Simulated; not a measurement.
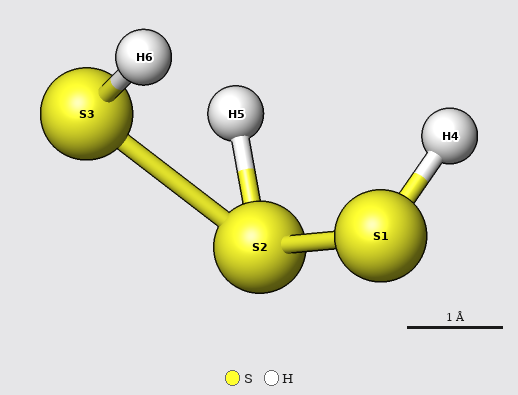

**Figure 1.** The structure as given in the input (ball-and-stick view, seen at a tilt; atoms are numbered from 1 in the order of the input).

## Molecular dynamics, with input and output: H$_{3}$S$_{3}$ (charge +1) (part 1 of 3)

System: H$_{3}$S$_{3}$, charge +1.
Method: RKS r2SCAN-D4/def2-SVPD.

It belongs to a series of runs on one base structure; here: dynamics from the highest image of the converged band. Figures and captions count atoms from 1; the log counts them from 0 in places.

Input file
```yaml
crystal:
  periodic: [false, false, false]
  atoms:
    - { symbol: S, position_ang: [-1.675124, -0.437837, -0.513018] }
    - { symbol: S, position_ang: [-0.544001, 1.055564, 0.290938] }
    - { symbol: S, position_ang: [1.315956, 0.125227, 1.342883] }
    - { symbol: H, position_ang: [-1.032276, -0.480231, -1.712889] }
    - { symbol: H, position_ang: [0.848137, 0.836965, -0.204423] }
    - { symbol: H, position_ang: [1.08731, -1.099678, 0.796509] }
total_charge: 1
basis:
  gaussian: { orbitals: def2-SVPD }
hamiltonian:
  xc: r2scan
  dispersion: d4
md:
  timestep: 0.5
  n_steps: 200
  ensemble: nve
  temperature: 300.0
  initial_velocities: maxwell_boltzmann
  seed: 8733
```

Machine: 2 threads of Intel Xeon @ 2.50GHz (Skylake/Cascade Lake), 16 GiB of memory available, shared host.

Launch command:
```bash
dft run input.yaml --threads 2 --pin off --max-ram 3072MiB --backend cpu --events-out ev --progress --plain --runs-dir out
```

Output
```
Engine: dft, x86_64-unknown-linux-gnu
Functional definition: r2SCAN
  parameter k0 = 0.174
  parameter k1 = 0.065
  parameter a1 = 4.9479
  exchange = r2scan_x(k0 = k0, k1 = k1, a1 = a1)
  correlation = r2scan_c
1002 factors; their error is unknown
mean field evaluation 1: about -32532.0550 eV, gradient 2.2e1 eV
mean field evaluation 2: about -32532.2117 eV, gradient 2.1e1 eV
mean field evaluation 4: about -32533.4183 eV, gradient 3.3e0 eV
mean field evaluation 8: about -32533.4528 eV, gradient 2.1e-2 eV
mean field evaluation 16: about -32533.4401 eV, gradient 4.8e-5 eV
mean field -32533.44013076 eV, -1195.5818728478 hartree, gradient 4.8e-5 eV, S^2 0.000000; 0 other end points of the search recorded, 0 dependent functions left out
the calculation of the forces begins
reference -32533.44016203 eV, -1195.5818739968 hartree; 25, 25 occupied and 80, 80 virtual orbitals, 1002 factors
md step     0: t =     0.00 fs  T =   300.0 K  F+E_penalty+E_count = -32533.47148242 eV  E_kin = 0.155112 eV  conserved = -32533.31637042 eV  (28 SCF iters)
these checks for a lower state are left out or cut short: starts, cluster_reference, orbital_swaps, neighbouring_geometries, increment
1002 factors; their error is unknown
mean field -32533.43866436 eV, -1195.5818189585 hartree, gradient 1.8e-5 eV, S^2 0.000000; 0 other end points of the search recorded, 0 dependent functions left out
the calculation of the forces begins
reference -32533.43869561 eV, -1195.5818201068 hartree; 25, 25 occupied and 80, 80 virtual orbitals, 1002 factors
md step     1: t =     0.50 fs  T =   297.2 K  F+E_penalty+E_count = -32533.47001208 eV  E_kin = 0.153658 eV  conserved = -32533.31635419 eV  (32 SCF iters)
[... from here on the SCF iterations and repeated set-up lines of each step are left out, up to the last step ...]
md step     2: t =     1.00 fs  T =   289.2 K  F+E_penalty+E_count = -32533.46584671 eV  E_kin = 0.149537 eV  conserved = -32533.31631008 eV  (32 SCF iters)
md step     3: t =     1.50 fs  T =   277.4 K  F+E_penalty+E_count = -32533.45967317 eV  E_kin = 0.143425 eV  conserved = -32533.31624772 eV  (32 SCF iters)
md step     4: t =     2.00 fs  T =   263.6 K  F+E_penalty+E_count = -32533.45246145 eV  E_kin = 0.136279 eV  conserved = -32533.31618286 eV  (32 SCF iters)
md step     5: t =     2.50 fs  T =   249.7 K  F+E_penalty+E_count = -32533.44521739 eV  E_kin = 0.129084 eV  conserved = -32533.31613306 eV  (32 SCF iters)
md step     6: t =     3.00 fs  T =   237.1 K  F+E_penalty+E_count = -32533.43871153 eV  E_kin = 0.122600 eV  conserved = -32533.31611193 eV  (32 SCF iters)
md step     7: t =     3.50 fs  T =   226.6 K  F+E_penalty+E_count = -32533.43327686 eV  E_kin = 0.117154 eV  conserved = -32533.31612274 eV  (32 SCF iters)
md step     8: t =     4.00 fs  T =   217.8 K  F+E_penalty+E_count = -32533.42875498 eV  E_kin = 0.112597 eV  conserved = -32533.31615821 eV  (32 SCF iters)
md step     9: t =     4.50 fs  T =   209.7 K  F+E_penalty+E_count = -32533.42460531 eV  E_kin = 0.108402 eV  conserved = -32533.31620356 eV  (32 SCF iters)
md step    10: t =     5.00 fs  T =   200.9 K  F+E_penalty+E_count = -32533.42013022 eV  E_kin = 0.103888 eV  conserved = -32533.31624210 eV  (33 SCF iters)
md step    11: t =     5.50 fs  T =   190.4 K  F+E_penalty+E_count = -32533.41472903 eV  E_kin = 0.098467 eV  conserved = -32533.31626167 eV  (33 SCF iters)
md step    12: t =     6.00 fs  T =   177.6 K  F+E_penalty+E_count = -32533.40809292 eV  E_kin = 0.091836 eV  conserved = -32533.31625661 eV  (32 SCF iters)
md step    13: t =     6.50 fs  T =   162.6 K  F+E_penalty+E_count = -32533.40029539 eV  E_kin = 0.084067 eV  conserved = -32533.31622855 eV  (33 SCF iters)
md step    14: t =     7.00 fs  T =   146.2 K  F+E_penalty+E_count = -32533.39177130 eV  E_kin = 0.075587 eV  conserved = -32533.31618430 eV  (33 SCF iters)
md step    15: t =     7.50 fs  T =   129.7 K  F+E_penalty+E_count = -32533.38321430 eV  E_kin = 0.067081 eV  conserved = -32533.31613306 eV  (33 SCF iters)
md step    16: t =     8.00 fs  T =   114.8 K  F+E_penalty+E_count = -32533.37543319 eV  E_kin = 0.059349 eV  conserved = -32533.31608418 eV  (33 SCF iters)
md step    17: t =     8.50 fs  T =   102.8 K  F+E_penalty+E_count = -32533.36920316 eV  E_kin = 0.053158 eV  conserved = -32533.31604562 eV  (29 SCF iters)
md step    18: t =     9.00 fs  T =    95.0 K  F+E_penalty+E_count = -32533.36513785 eV  E_kin = 0.049115 eV  conserved = -32533.31602305 eV  (32 SCF iters)
md step    19: t =     9.50 fs  T =    92.0 K  F+E_penalty+E_count = -32533.36359752 eV  E_kin = 0.047578 eV  conserved = -32533.31601939 eV  (32 SCF iters)
md step    20: t =    10.00 fs  T =    94.0 K  F+E_penalty+E_count = -32533.36464184 eV  E_kin = 0.048607 eV  conserved = -32533.31603456 eV  (32 SCF iters)
md step    21: t =    10.50 fs  T =   100.5 K  F+E_penalty+E_count = -32533.36803260 eV  E_kin = 0.051967 eV  conserved = -32533.31606522 eV  (32 SCF iters)
md step    22: t =    11.00 fs  T =   110.6 K  F+E_penalty+E_count = -32533.37328923 eV  E_kin = 0.057184 eV  conserved = -32533.31610506 eV  (32 SCF iters)
md step    23: t =    11.50 fs  T =   123.1 K  F+E_penalty+E_count = -32533.37979465 eV  E_kin = 0.063650 eV  conserved = -32533.31614440 eV  (32 SCF iters)
md step    24: t =    12.00 fs  T =   136.9 K  F+E_penalty+E_count = -32533.38694533 eV  E_kin = 0.070773 eV  conserved = -32533.31617274 eV  (32 SCF iters)
md step    25: t =    12.50 fs  T =   151.1 K  F+E_penalty+E_count = -32533.39431980 eV  E_kin = 0.078140 eV  conserved = -32533.31618020 eV  (32 SCF iters)
md step    26: t =    13.00 fs  T =   165.7 K  F+E_penalty+E_count = -32533.40183239 eV  E_kin = 0.085672 eV  conserved = -32533.31616061 eV  (32 SCF iters)
md step    27: t =    13.50 fs  T =   181.2 K  F+E_penalty+E_count = -32533.40982459 eV  E_kin = 0.093710 eV  conserved = -32533.31611462 eV  (32 SCF iters)
md step    28: t =    14.00 fs  T =   199.2 K  F+E_penalty+E_count = -32533.41905023 eV  E_kin = 0.102999 eV  conserved = -32533.31605088 eV  (31 SCF iters)
md step    29: t =    14.50 fs  T =   221.6 K  F+E_penalty+E_count = -32533.43053545 eV  E_kin = 0.114550 eV  conserved = -32533.31598517 eV  (31 SCF iters)
md step    30: t =    15.00 fs  T =   250.3 K  F+E_penalty+E_count = -32533.44533543 eV  E_kin = 0.129400 eV  conserved = -32533.31593534 eV  (32 SCF iters)
md step    31: t =    15.50 fs  T =   286.9 K  F+E_penalty+E_count = -32533.46426024 eV  E_kin = 0.148345 eV  conserved = -32533.31591527 eV  (31 SCF iters)
md step    32: t =    16.00 fs  T =   332.2 K  F+E_penalty+E_count = -32533.48766493 eV  E_kin = 0.171736 eV  conserved = -32533.31592921 eV  (31 SCF iters)
md step    33: t =    16.50 fs  T =   385.7 K  F+E_penalty+E_count = -32533.51538414 eV  E_kin = 0.199413 eV  conserved = -32533.31597126 eV  (31 SCF iters)
md step    34: t =    17.00 fs  T =   446.4 K  F+E_penalty+E_count = -32533.54682839 eV  E_kin = 0.230800 eV  conserved = -32533.31602818 eV  (31 SCF iters)
md step    35: t =    17.50 fs  T =   512.7 K  F+E_penalty+E_count = -32533.58119420 eV  E_kin = 0.265110 eV  conserved = -32533.31608399 eV  (31 SCF iters)
md step    36: t =    18.00 fs  T =   583.3 K  F+E_penalty+E_count = -32533.61770571 eV  E_kin = 0.301577 eV  conserved = -32533.31612858 eV  (29 SCF iters)
md step    37: t =    18.50 fs  T =   656.9 K  F+E_penalty+E_count = -32533.65579673 eV  E_kin = 0.339641 eV  conserved = -32533.31615537 eV  (31 SCF iters)
md step    38: t =    19.00 fs  T =   733.1 K  F+E_penalty+E_count = -32533.69521450 eV  E_kin = 0.379052 eV  conserved = -32533.31616248 eV  (31 SCF iters)
md step    39: t =    19.50 fs  T =   812.1 K  F+E_penalty+E_count = -32533.73605017 eV  E_kin = 0.419901 eV  conserved = -32533.31614907 eV  (31 SCF iters)
md step    40: t =    20.00 fs  T =   894.8 K  F+E_penalty+E_count = -32533.77874134 eV  E_kin = 0.462628 eV  conserved = -32533.31611334 eV  (31 SCF iters)
md step    41: t =    20.50 fs  T =   982.5 K  F+E_penalty+E_count = -32533.82407005 eV  E_kin = 0.508015 eV  conserved = -32533.31605483 eV  (31 SCF iters)
md step    42: t =    21.00 fs  T =  1077.6 K  F+E_penalty+E_count = -32533.87313490 eV  E_kin = 0.557155 eV  conserved = -32533.31597959 eV  (31 SCF iters)
md step    43: t =    21.50 fs  T =  1182.3 K  F+E_penalty+E_count = -32533.92722406 eV  E_kin = 0.611315 eV  conserved = -32533.31590859 eV  (30 SCF iters)
md step    44: t =    22.00 fs  T =  1298.9 K  F+E_penalty+E_count = -32533.98748424 eV  E_kin = 0.671604 eV  conserved = -32533.31588062 eV  (30 SCF iters)
md step    45: t =    22.50 fs  T =  1428.2 K  F+E_penalty+E_count = -32534.05436708 eV  E_kin = 0.738425 eV  conserved = -32533.31594176 eV  (31 SCF iters, 3 dispersion substeps)
md step    46: t =    23.00 fs  T =  1568.3 K  F+E_penalty+E_count = -32534.12700261 eV  E_kin = 0.810877 eV  conserved = -32533.31612542 eV  (31 SCF iters, 3 dispersion substeps)
md step    47: t =    23.50 fs  T =  1714.3 K  F+E_penalty+E_count = -32534.20279681 eV  E_kin = 0.886371 eV  conserved = -32533.31642590 eV  (31 SCF iters, 3 dispersion substeps)
md step    48: t =    24.00 fs  T =  1858.2 K  F+E_penalty+E_count = -32534.27757461 eV  E_kin = 0.960780 eV  conserved = -32533.31679416 eV  (31 SCF iters, 3 dispersion substeps)
md step    49: t =    24.50 fs  T =  1990.5 K  F+E_penalty+E_count = -32534.34633210 eV  E_kin = 1.029180 eV  conserved = -32533.31715237 eV  (31 SCF iters, 3 dispersion substeps)
md step    50: t =    25.00 fs  T =  2102.2 K  F+E_penalty+E_count = -32534.40435855 eV  E_kin = 1.086933 eV  conserved = -32533.31742595 eV  (31 SCF iters, 3 dispersion substeps)
md step    51: t =    25.50 fs  T =  2186.9 K  F+E_penalty+E_count = -32534.44829571 eV  E_kin = 1.130727 eV  conserved = -32533.31756900 eV  (31 SCF iters, 3 dispersion substeps)
md step    52: t =    26.00 fs  T =  2242.0 K  F+E_penalty+E_count = -32534.47677159 eV  E_kin = 1.159197 eV  conserved = -32533.31757426 eV  (32 SCF iters, 3 dispersion substeps)
md step    53: t =    26.50 fs  T =  2268.7 K  F+E_penalty+E_count = -32534.49046461 eV  E_kin = 1.172998 eV  conserved = -32533.31746638 eV  (31 SCF iters, 3 dispersion substeps)
md step    54: t =    27.00 fs  T =  2271.4 K  F+E_penalty+E_count = -32534.49169863 eV  E_kin = 1.174409 eV  conserved = -32533.31729012 eV  (31 SCF iters, 3 dispersion substeps)
md step    55: t =    27.50 fs  T =  2256.4 K  F+E_penalty+E_count = -32534.48375470 eV  E_kin = 1.166662 eV  conserved = -32533.31709271 eV  (29 SCF iters, 3 dispersion substeps)
md step    56: t =    28.00 fs  T =  2230.4 K  F+E_penalty+E_count = -32534.47013398 eV  E_kin = 1.153221 eV  conserved = -32533.31691329 eV  (31 SCF iters, 3 dispersion substeps)
md step    57: t =    28.50 fs  T =  2199.4 K  F+E_penalty+E_count = -32534.45395295 eV  E_kin = 1.137176 eV  conserved = -32533.31677703 eV  (31 SCF iters, 3 dispersion substeps)
md step    58: t =    29.00 fs  T =  2167.9 K  F+E_penalty+E_count = -32534.43756600 eV  E_kin = 1.120874 eV  conserved = -32533.31669176 eV  (31 SCF iters, 3 dispersion substeps)
md step    59: t =    29.50 fs  T =  2138.7 K  F+E_penalty+E_count = -32534.42244758 eV  E_kin = 1.105797 eV  conserved = -32533.31665091 eV  (32 SCF iters, 3 dispersion substeps)
md step    60: t =    30.00 fs  T =  2113.3 K  F+E_penalty+E_count = -32534.40928686 eV  E_kin = 1.092645 eV  conserved = -32533.31664142 eV  (32 SCF iters, 3 dispersion substeps)
md step    61: t =    30.50 fs  T =  2091.8 K  F+E_penalty+E_count = -32534.39819627 eV  E_kin = 1.081546 eV  conserved = -32533.31665016 eV  (31 SCF iters, 3 dispersion substeps)
md step    62: t =    31.00 fs  T =  2073.8 K  F+E_penalty+E_count = -32534.38892556 eV  E_kin = 1.072258 eV  conserved = -32533.31666785 eV  (31 SCF iters, 3 dispersion substeps)
md step    63: t =    31.50 fs  T =  2058.5 K  F+E_penalty+E_count = -32534.38101029 eV  E_kin = 1.064319 eV  conserved = -32533.31669133 eV  (32 SCF iters, 3 dispersion substeps)
md step    64: t =    32.00 fs  T =  2044.5 K  F+E_penalty+E_count = -32534.37382779 eV  E_kin = 1.057106 eV  conserved = -32533.31672209 eV  (31 SCF iters, 3 dispersion substeps)
md step    65: t =    32.50 fs  T =  2030.4 K  F+E_penalty+E_count = -32534.36657390 eV  E_kin = 1.049810 eV  conserved = -32533.31676406 eV  (32 SCF iters, 3 dispersion substeps)
md step    66: t =    33.00 fs  T =  2014.1 K  F+E_penalty+E_count = -32534.35820891 eV  E_kin = 1.041390 eV  conserved = -32533.31681936 eV  (31 SCF iters, 3 dispersion substeps)
md step    67: t =    33.50 fs  T =  1993.2 K  F+E_penalty+E_count = -32534.34743030 eV  E_kin = 1.030546 eV  conserved = -32533.31688472 eV  (32 SCF iters, 3 dispersion substeps)
md step    68: t =    34.00 fs  T =  1964.6 K  F+E_penalty+E_count = -32534.33272236 eV  E_kin = 1.015772 eV  conserved = -32533.31695003 eV  (32 SCF iters, 3 dispersion substeps)
md step    69: t =    34.50 fs  T =  1925.4 K  F+E_penalty+E_count = -32534.31251802 eV  E_kin = 0.995521 eV  conserved = -32533.31699740 eV  (31 SCF iters, 3 dispersion substeps)
md step    70: t =    35.00 fs  T =  1873.1 K  F+E_penalty+E_count = -32534.28547590 eV  E_kin = 0.968472 eV  conserved = -32533.31700420 eV  (32 SCF iters, 3 dispersion substeps)
md step    71: t =    35.50 fs  T =  1806.2 K  F+E_penalty+E_count = -32534.25084192 eV  E_kin = 0.933894 eV  conserved = -32533.31694817 eV  (31 SCF iters, 3 dispersion substeps)
md step    72: t =    36.00 fs  T =  1725.2 K  F+E_penalty+E_count = -32534.20880352 eV  E_kin = 0.891986 eV  conserved = -32533.31681769 eV  (31 SCF iters, 3 dispersion substeps)
md step    73: t =    36.50 fs  T =  1632.5 K  F+E_penalty+E_count = -32534.16068136 eV  E_kin = 0.844058 eV  conserved = -32533.31662342 eV  (31 SCF iters, 3 dispersion substeps)
md step    74: t =    37.00 fs  T =  1532.6 K  F+E_penalty+E_count = -32534.10881944 eV  E_kin = 0.792423 eV  conserved = -32533.31639610 eV  (29 SCF iters, 3 dispersion substeps)
md step    75: t =    37.50 fs  T =  1431.1 K  F+E_penalty+E_count = -32534.05613549 eV  E_kin = 0.739948 eV  conserved = -32533.31618720 eV  (32 SCF iters, 3 dispersion substeps)
md step    76: t =    38.00 fs  T =  1333.3 K  F+E_penalty+E_count = -32534.00539925 eV  E_kin = 0.689355 eV  conserved = -32533.31604432 eV  (31 SCF iters, 3 dispersion substeps)
md step    77: t =    38.50 fs  T =  1242.7 K  F+E_penalty+E_count = -32533.95853416 eV  E_kin = 0.642542 eV  conserved = -32533.31599200 eV  (31 SCF iters, 3 dispersion substeps)
md step    78: t =    39.00 fs  T =  1160.9 K  F+E_penalty+E_count = -32533.91624000 eV  E_kin = 0.600218 eV  conserved = -32533.31602166 eV  (30 SCF iters, 3 dispersion substeps)
md step    79: t =    39.50 fs  T =  1086.9 K  F+E_penalty+E_count = -32533.87808315 eV  E_kin = 0.561984 eV  conserved = -32533.31609912 eV  (31 SCF iters, 3 dispersion substeps)
md step    80: t =    40.00 fs  T =  1018.8 K  F+E_penalty+E_count = -32533.84295306 eV  E_kin = 0.526768 eV  conserved = -32533.31618502 eV  (33 SCF iters, 3 dispersion substeps)
md step    81: t =    40.50 fs  T =   954.2 K  F+E_penalty+E_count = -32533.80961953 eV  E_kin = 0.493369 eV  conserved = -32533.31625089 eV  (34 SCF iters, 3 dispersion substeps)
md step    82: t =    41.00 fs  T =   891.3 K  F+E_penalty+E_count = -32533.77714386 eV  E_kin = 0.460858 eV  conserved = -32533.31628587 eV  (33 SCF iters, 3 dispersion substeps)
md step    83: t =    41.50 fs  T =   829.3 K  F+E_penalty+E_count = -32533.74504756 eV  E_kin = 0.428756 eV  conserved = -32533.31629181 eV  (33 SCF iters, 3 dispersion substeps)
md step    84: t =    42.00 fs  T =   767.9 K  F+E_penalty+E_count = -32533.71329832 eV  E_kin = 0.397023 eV  conserved = -32533.31627494 eV  (35 SCF iters, 3 dispersion substeps)
md step    85: t =    42.50 fs  T =   707.8 K  F+E_penalty+E_count = -32533.68222296 eV  E_kin = 0.365982 eV  conserved = -32533.31624076 eV  (35 SCF iters, 3 dispersion substeps)
md step    86: t =    43.00 fs  T =   650.3 K  F+E_penalty+E_count = -32533.65242128 eV  E_kin = 0.336227 eV  conserved = -32533.31619384 eV  (32 SCF iters, 3 dispersion substeps)
md step    87: t =    43.50 fs  T =   596.8 K  F+E_penalty+E_count = -32533.62468823 eV  E_kin = 0.308548 eV  conserved = -32533.31614036 eV  (32 SCF iters, 3 dispersion substeps)
md step    88: t =    44.00 fs  T =   548.9 K  F+E_penalty+E_count = -32533.59991698 eV  E_kin = 0.283829 eV  conserved = -32533.31608811 eV  (33 SCF iters, 3 dispersion substeps)
md step    89: t =    44.50 fs  T =   508.5 K  F+E_penalty+E_count = -32533.57896767 eV  E_kin = 0.262920 eV  conserved = -32533.31604776 eV  (33 SCF iters, 3 dispersion substeps)
md step    90: t =    45.00 fs  T =   476.7 K  F+E_penalty+E_count = -32533.56249818 eV  E_kin = 0.246468 eV  conserved = -32533.31603060 eV  (31 SCF iters, 3 dispersion substeps)
```

Timing: the r2SCAN-D4/def2-SVPD dynamics run behind this (6 atoms in its input) took 8.8 min of wall time on 2 threads of Intel Xeon Platinum 8259CL (Skylake/Cascade Lake). The machine was shared, and the program was a development build.
